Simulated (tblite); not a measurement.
## Run report: C4H6Ge (charge +1), geometry relaxation (part 1 of 2)

C4H6Ge, charge +1, multiplicity 2, computed with GFN2-xTB geometry optimisation, gas phase (tblite 0.8.0).

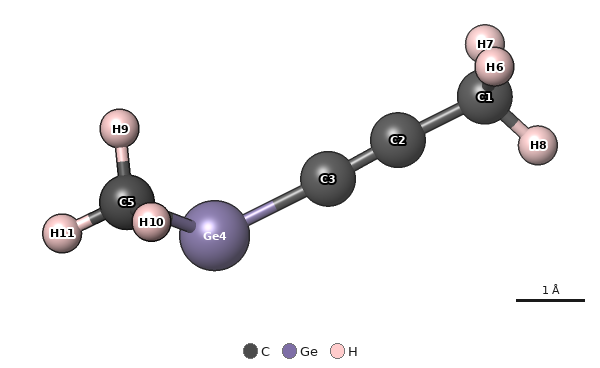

Figure 1. The input geometry (ball-and-stick view, seen at a tilt; atoms are numbered from 1 in the order of the input). Sticks mark near contacts.

Summary:

- outcome: converged
- total energy: −354.0753 eV
- hardware: 1 CPU thread, shared host
- peak memory: 0.72 GiB

The input:
```
{"job": {"kind": "relax", "xc": "GFN2-xTB", "basis": "xTB"}, "charge": 1, "multiplicity": 2}
C      3.796700     0.140200    -0.356700
C      2.381400     0.264000    -0.069500
C      1.225700     0.341900     0.217400
Ge    -0.623900     0.497400     0.592500
C     -1.651800     1.873000    -0.331000
H      4.125500     1.063800    -0.824200
H      3.939300    -0.677500    -1.051900
H      4.359000    -0.033600     0.564800
H     -1.478800     1.768100    -1.417900
H     -1.298300     2.857100    -0.028500
H     -2.717600     1.784400    -0.121900
```

The first line tells a small driver script what to run in tblite; the rest is the geometry in Å.

Command:
```bash
OMP_NUM_THREADS=1 python <driver script> task.json out
```

The program's output:
```
step      E/eV     max force
  0    -353.90134    3.832
  1    -353.81052    6.014
  2    -354.01438    0.876
  3    -354.03660    0.490
  4    -354.05650    0.578
  5    -354.06345    0.244
  6    -354.06509    0.145
  7    -354.06777    0.222
  8    -354.06952    0.237
  9    -354.07089    0.129
 10    -354.07171    0.070
 11    -354.07252    0.117
 12    -354.07333    0.116
 13    -354.07394    0.064
 14    -354.07422    0.044
 15    -354.07436    0.031
 16    -354.07445    0.033
 17    -354.07453    0.028
 18    -354.07460    0.032
 19    -354.07468    0.030
 20    -354.07477    0.044
 21    -354.07489    0.043
 22    -354.07502    0.040
 23    -354.07514    0.034
 24    -354.07522    0.033
 25    -354.07527    0.020
 26    -354.07528    0.009
```

Trajectory as extended XYZ (Å, eV, eV/Å), 27 frames, from step=0 to step=26:
```
11
Properties=species:S:1:pos:R:3:forces:R:3 step=0 energy=-353.90134
C     3.7967    0.1402   -0.3567   -0.9720   0.3230   0.1690
C     2.3814    0.2640   -0.0695    3.7540  -0.6240  -0.4540
C     1.2257    0.3419    0.2174   -2.5760   0.4930   0.3350
Ge   -0.6239    0.4974    0.5925    0.1140  -0.8970   0.7560
C    -1.6518    1.8730   -0.3310   -0.3880   0.7640  -1.0690
H     4.1255    1.0638   -0.8242    0.2000   0.0870  -0.0310
H     3.9393   -0.6775   -1.0519    0.0820  -0.1920  -0.1000
H     4.3590   -0.0336    0.5648   -0.1380   0.0240  -0.1080
H    -1.4788    1.7681   -1.4179   -0.0490  -0.0670   0.2680
H    -1.2983    2.8571   -0.0285    0.0750   0.1420   0.1600
H    -2.7176    1.7844   -0.1219   -0.1010  -0.0540   0.0730
11
Properties=species:S:1:pos:R:3:forces:R:3 step=1 energy=-353.81052
C     3.7828    0.1448   -0.3543    1.0990  -0.0620  -0.3280
C     2.4350    0.2550   -0.0760   -5.7580   0.1220   1.7300
C     1.1889    0.3489    0.2221    5.0980  -0.0090  -1.5500
Ge   -0.6223    0.4846    0.6033   -0.4520  -0.6510   0.6960
C    -1.6574    1.8839   -0.3462   -0.2830   0.5190  -0.4200
H     4.1283    1.0650   -0.8246    0.2190   0.0780  -0.0370
H     3.9404   -0.6803   -1.0533    0.1140  -0.0340   0.0030
H     4.3570   -0.0332    0.5633   -0.0490   0.0280  -0.1190
H    -1.4795    1.7671   -1.4141    0.0020  -0.0750  -0.1280
H    -1.2972    2.8591   -0.0262    0.0650   0.1220   0.1170
H    -2.7191    1.7836   -0.1209   -0.0550  -0.0390   0.0340
11
Properties=species:S:1:pos:R:3:forces:R:3 step=2 energy=-354.01438
C     3.7875    0.1451   -0.3560    0.0520   0.0030  -0.1310
C     2.4075    0.2545   -0.0663   -0.5860  -0.2320   0.4930
C     1.2148    0.3499    0.2134    0.7140   0.2390  -0.4470
Ge   -0.6248    0.4788    0.6091   -0.1020  -0.5160   0.4830
C    -1.6599    1.8886   -0.3510   -0.2250   0.3550  -0.2010
H     4.1301    1.0657   -0.8249    0.1610   0.0620  -0.0180
H     3.9413   -0.6809   -1.0535    0.0640  -0.0030   0.0260
H     4.3564   -0.0330    0.5623   -0.0790   0.0350  -0.0990
H    -1.4796    1.7666   -1.4143    0.0180  -0.0760  -0.2330
H    -1.2967    2.8602   -0.0252    0.0690   0.1460   0.1110
H    -2.7196    1.7832   -0.1205   -0.0870  -0.0160   0.0170
11
Properties=species:S:1:pos:R:3:forces:R:3 step=3 energy=-354.03660
C     3.7865    0.1457   -0.3578    0.0470   0.0040  -0.0920
C     2.4057    0.2496   -0.0593    0.3630  -0.2560   0.2060
C     1.2209    0.3547    0.2069   -0.3230   0.2780  -0.1680
Ge   -0.6262    0.4689    0.6182   -0.0490  -0.3470   0.3220
C    -1.6642    1.8957   -0.3559   -0.1040   0.1750  -0.0800
H     4.1330    1.0668   -0.8253    0.1110   0.0300  -0.0020
H     3.9425   -0.6812   -1.0532    0.0500   0.0010   0.0140
H     4.3549   -0.0324    0.5605   -0.0610   0.0360  -0.0880
H    -1.4793    1.7652   -1.4178    0.0130  -0.0580  -0.2010
H    -1.2954    2.8628   -0.0231    0.0570   0.1300   0.0880
H    -2.7212    1.7829   -0.1201   -0.1040   0.0070   0.0020
11
Properties=species:S:1:pos:R:3:forces:R:3 step=4 energy=-354.05650
C     3.7877    0.1465   -0.3615    0.0020  -0.0080  -0.0200
C     2.4087    0.2397   -0.0478    0.4600  -0.1700   0.0630
C     1.2217    0.3651    0.1968   -0.5270   0.2300  -0.0620
Ge   -0.6288    0.4522    0.6337   -0.0400  -0.1110   0.1130
C    -1.6703    1.9059   -0.3629    0.0300  -0.0390   0.0420
H     4.1381    1.0685   -0.8256    0.0540   0.0120   0.0020
H     3.9447   -0.6817   -1.0528    0.0520  -0.0180  -0.0290
H     4.3522   -0.0311    0.5569    0.0220   0.0260  -0.0330
H    -1.4789    1.7628   -1.4247   -0.0020  -0.0220  -0.0850
H    -1.2930    2.8680   -0.0193    0.0230   0.0580   0.0370
H    -2.7250    1.7828   -0.1197   -0.0740   0.0430  -0.0280
11
Properties=species:S:1:pos:R:3:forces:R:3 step=5 energy=-354.06345
C     3.7889    0.1467   -0.3640   -0.0220  -0.0270   0.0210
C     2.4120    0.2316   -0.0386    0.0650  -0.0500   0.0430
C     1.2187    0.3748    0.1884   -0.1820   0.1410  -0.0820
Ge   -0.6315    0.4408    0.6445   -0.0360   0.0240  -0.0040
C    -1.6732    1.9111   -0.3663    0.0700  -0.1220   0.0830
H     4.1421    1.0697   -0.8258    0.0090  -0.0070   0.0090
H     3.9470   -0.6825   -1.0533    0.0500  -0.0170  -0.0430
H     4.3514   -0.0299    0.5544    0.0810   0.0160   0.0020
H    -1.4788    1.7610   -1.4297   -0.0130   0.0020   0.0260
H    -1.2913    2.8717   -0.0166   -0.0060  -0.0240  -0.0050
H    -2.7283    1.7835   -0.1200   -0.0160   0.0640  -0.0500
11
Properties=species:S:1:pos:R:3:forces:R:3 step=6 energy=-354.06509
C     3.7890    0.1462   -0.3642   -0.0220  -0.0320   0.0290
C     2.4123    0.2291   -0.0355   -0.0720  -0.0100   0.0370
C     1.2166    0.3792    0.1848   -0.0250   0.1060  -0.0950
Ge   -0.6328    0.4385    0.6470   -0.0330   0.0440  -0.0230
C    -1.6728    1.9104   -0.3658    0.0540  -0.1070   0.0710
H     4.1431    1.0699   -0.8257   -0.0110  -0.0210   0.0170
H     3.9484   -0.6829   -1.0541    0.0420  -0.0050  -0.0310
H     4.3526   -0.0293    0.5539    0.0830   0.0120  -0.0010
H    -1.4790    1.7607   -1.4304   -0.0120   0.0030   0.0600
H    -1.2911    2.8722   -0.0160   -0.0110  -0.0530  -0.0130
H    -2.7292    1.7847   -0.1209    0.0080   0.0630  -0.0510
11
Properties=species:S:1:pos:R:3:forces:R:3 step=7 energy=-354.06777
C     3.7883    0.1447   -0.3637   -0.0150  -0.0330   0.0350
C     2.4114    0.2253   -0.0302   -0.2170   0.0440   0.0140
C     1.2123    0.3885    0.1771    0.1900   0.0500  -0.1030
Ge   -0.6355    0.4367    0.6498   -0.0130   0.0480  -0.0320
C    -1.6707    1.9063   -0.3629    0.0000  -0.0420   0.0250
H     4.1442    1.0695   -0.8251   -0.0500  -0.0460   0.0320
H     3.9515   -0.6835   -1.0561    0.0160   0.0230   0.0040
H     4.3566   -0.0282    0.5531    0.0610   0.0050  -0.0160
H    -1.4796    1.7602   -1.4297    0.0000  -0.0080   0.0940
H    -1.2910    2.8711   -0.0157   -0.0070  -0.0880  -0.0130
H    -2.7303    1.7883   -0.1237    0.0360   0.0480  -0.0410
11
Properties=species:S:1:pos:R:3:forces:R:3 step=8 energy=-354.06952
C     3.7872    0.1429   -0.3625   -0.0070  -0.0260   0.0320
C     2.4096    0.2236   -0.0275   -0.1910   0.0540  -0.0120
C     1.2097    0.3957    0.1709    0.2180   0.0270  -0.0880
Ge   -0.6373    0.4373    0.6502    0.0140   0.0280  -0.0230
C    -1.6687    1.9018   -0.3597   -0.0430   0.0170  -0.0120
H     4.1437    1.0682   -0.8239   -0.0690  -0.0500   0.0370
H     3.9538   -0.6835   -1.0574   -0.0070   0.0330   0.0290
H     4.3607   -0.0274    0.5523    0.0310  -0.0020  -0.0230
H    -1.4800    1.7598   -1.4272    0.0150  -0.0240   0.0810
H    -1.2912    2.8686   -0.0158    0.0090  -0.0840   0.0020
H    -2.7303    1.7917   -0.1264    0.0280   0.0280  -0.0220
11
Properties=species:S:1:pos:R:3:forces:R:3 step=9 energy=-354.07089
C     3.7860    0.1410   -0.3607    0.0010  -0.0150   0.0230
C     2.4076    0.2233   -0.0265   -0.0590   0.0360  -0.0360
C     1.2086    0.4021    0.1652    0.1120   0.0280  -0.0570
Ge   -0.6382    0.4388    0.6495    0.0440   0.0010  -0.0100
C    -1.6677    1.8980   -0.3569   -0.0630   0.0500  -0.0310
H     4.1418    1.0662   -0.8223   -0.0700  -0.0310   0.0300
H     3.9555   -0.6829   -1.0579   -0.0240   0.0240   0.0390
H     4.3646   -0.0268    0.5514    0.0040  -0.0110  -0.0170
H    -1.4800    1.7590   -1.4238    0.0310  -0.0410   0.0350
H    -1.2911    2.8649   -0.0160    0.0310  -0.0500   0.0240
H    -2.7299    1.7950   -0.1290   -0.0080   0.0080   0.0000
11
Properties=species:S:1:pos:R:3:forces:R:3 step=10 energy=-354.07171
C     3.7852    0.1397   -0.3592    0.0040  -0.0050   0.0150
C     2.4066    0.2235   -0.0268    0.0480   0.0150  -0.0450
C     1.2088    0.4066    0.1610   -0.0040   0.0360  -0.0300
Ge   -0.6378    0.4396    0.6490    0.0570  -0.0070  -0.0080
C    -1.6682    1.8967   -0.3559   -0.0510   0.0420  -0.0240
H     4.1395    1.0645   -0.8208   -0.0570  -0.0030   0.0170
H     3.9560   -0.6822   -1.0575   -0.0280   0.0020   0.0300
H     4.3669   -0.0267    0.5506   -0.0060  -0.0170   0.0010
H    -1.4794    1.7578   -1.4213    0.0370  -0.0470  -0.0070
H    -1.2904    2.8621   -0.0155    0.0430  -0.0140   0.0370
H    -2.7300    1.7971   -0.1305   -0.0440  -0.0020   0.0130
11
Properties=species:S:1:pos:R:3:forces:R:3 step=11 energy=-354.07252
C     3.7845    0.1383   -0.3576    0.0080   0.0030   0.0060
C     2.4062    0.2238   -0.0275    0.1090  -0.0010  -0.0420
C     1.2093    0.4120    0.1558   -0.0910   0.0390  -0.0070
Ge   -0.6364    0.4399    0.6486    0.0540  -0.0040  -0.0130
C    -1.6698    1.8964   -0.3555   -0.0250   0.0150  -0.0060
H     4.1362    1.0629   -0.8191   -0.0350   0.0300   0.0000
H     3.9560   -0.6816   -1.0566   -0.0260  -0.0260   0.0130
H     4.3691   -0.0269    0.5499   -0.0100  -0.0220   0.0240
H    -1.4781    1.7555   -1.4191    0.0370  -0.0460  -0.0370
H    -1.2888    2.8591   -0.0142    0.0470   0.0170   0.0430
H    -2.7312    1.7991   -0.1317   -0.0680  -0.0060   0.0200
11
Properties=species:S:1:pos:R:3:forces:R:3 step=12 energy=-354.07333
C     3.7842    0.1368   -0.3558    0.0130   0.0100  -0.0060
C     2.4062    0.2242   -0.0287    0.1010  -0.0060  -0.0250
C     1.2096    0.4186    0.1497   -0.1110   0.0330   0.0040
Ge   -0.6340    0.4400    0.6482    0.0340   0.0060  -0.0190
C    -1.6721    1.8965   -0.3553    0.0020  -0.0130   0.0110
H     4.1321    1.0619   -0.8172   -0.0070   0.0560  -0.0160
H     3.9556   -0.6814   -1.0554   -0.0200  -0.0480  -0.0040
H     4.3712   -0.0275    0.5495   -0.0140  -0.0250   0.0420
H    -1.4759    1.7522   -1.4175    0.0270  -0.0370  -0.0430
H    -1.2862    2.8562   -0.0120    0.0390   0.0290   0.0370
H    -2.7337    1.8011   -0.1326   -0.0650  -0.0050   0.0190
11
Properties=species:S:1:pos:R:3:forces:R:3 step=13 energy=-354.07394
C     3.7843    0.1358   -0.3545    0.0160   0.0130  -0.0150
C     2.4065    0.2247   -0.0299    0.0430  -0.0010  -0.0030
C     1.2096    0.4243    0.1445   -0.0610   0.0190   0.0000
Ge   -0.6314    0.4401    0.6476    0.0040   0.0140  -0.0190
C    -1.6742    1.8967   -0.3552    0.0170  -0.0240   0.0170
H     4.1285    1.0621   -0.8160    0.0150   0.0560  -0.0210
H     3.9548   -0.6822   -1.0544   -0.0110  -0.0500  -0.0090
H     4.3726   -0.0286    0.5500   -0.0200  -0.0210   0.0420
H    -1.4736    1.7487   -1.4168    0.0110  -0.0220  -0.0220
H    -1.2832    2.8543   -0.0095    0.0190   0.0160   0.0200
H    -2.7368    1.8027   -0.1329   -0.0320  -0.0010   0.0100
11
Properties=species:S:1:pos:R:3:forces:R:3 step=14 energy=-354.07422
C     3.7848    0.1357   -0.3542    0.0120   0.0120  -0.0170
C     2.4068    0.2252   -0.0306   -0.0030   0.0060   0.0070
C     1.2094    0.4268    0.1423   -0.0020   0.0090  -0.0090
Ge   -0.6300    0.4405    0.6468   -0.0150   0.0130  -0.0140
C    -1.6751    1.8966   -0.3550    0.0130  -0.0180   0.0120
H     4.1271    1.0632   -0.8158    0.0220   0.0350  -0.0140
H     3.9541   -0.6834   -1.0539   -0.0060  -0.0320  -0.0020
H     4.3726   -0.0295    0.5510   -0.0260  -0.0140   0.0240
H    -1.4723    1.7467   -1.4169   -0.0010  -0.0110   0.0040
H    -1.2816    2.8537   -0.0080    0.0030  -0.0040   0.0060
H    -2.7387    1.8032   -0.1328    0.0020   0.0030   0.0010
```

Time and hardware: the GFN2-xTB geometry optimisation behind this (11 atoms in its input) took 0.2 s of wall time on one thread of Arm Neoverse N1. The machine was shared with other jobs, which can slow a run.
